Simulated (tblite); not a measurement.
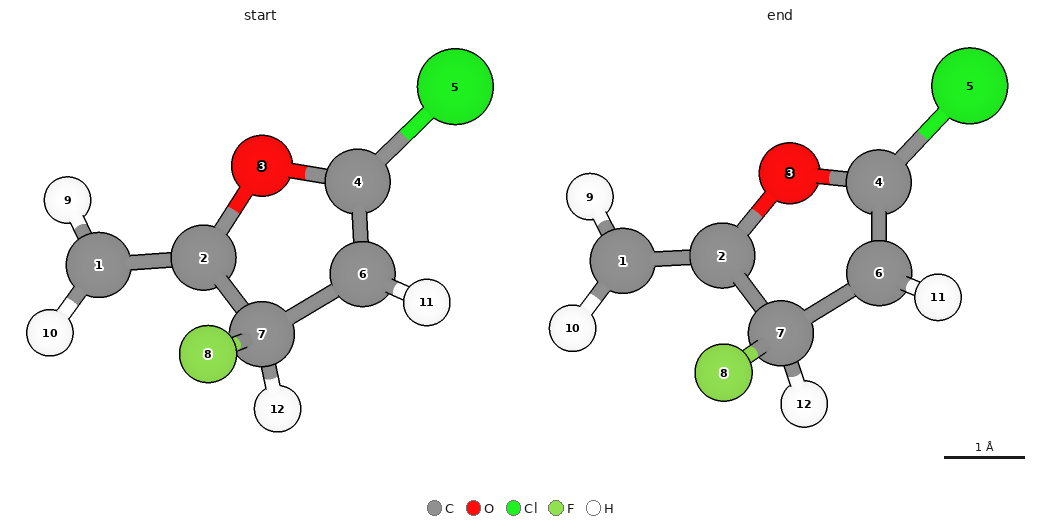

The structure of C5H4ClFO (charge +1, multiplicity 2) before (left) and after (right) a relaxation, at one scale.

A ball-and-stick model, seen at a tilt.

The calculation used GFN2-xTB geometry optimisation, gas phase in tblite 0.8.0. 

### Describe what moved and what it gained.

The largest move after the best rigid fit is that of F8, 0.27 Å. By element the largest moves are F 0.27 Å, H 0.23 Å, Cl 0.21 Å, O 0.15 Å, C 0.10 Å. Some distances before and after: C1–C2 1.434 → 1.339 Å, O3–C4 1.409 → 1.341 Å, C4–C6 1.326 → 1.376 Å, C4–Cl5 1.712 → 1.670 Å. Among the angles between lasting bonds that change: C6–C7–F8 110.8° → 117.1°, C2–O3–C4 105.0° → 110.5°, Cl5–C4–C6 124.4° → 129.4°. The energy falls by 0.478 eV in 41 geometry steps. Cost: 0.16 s on 1 thread of AMD EPYC 9R45 96-Core Processor (shared host).
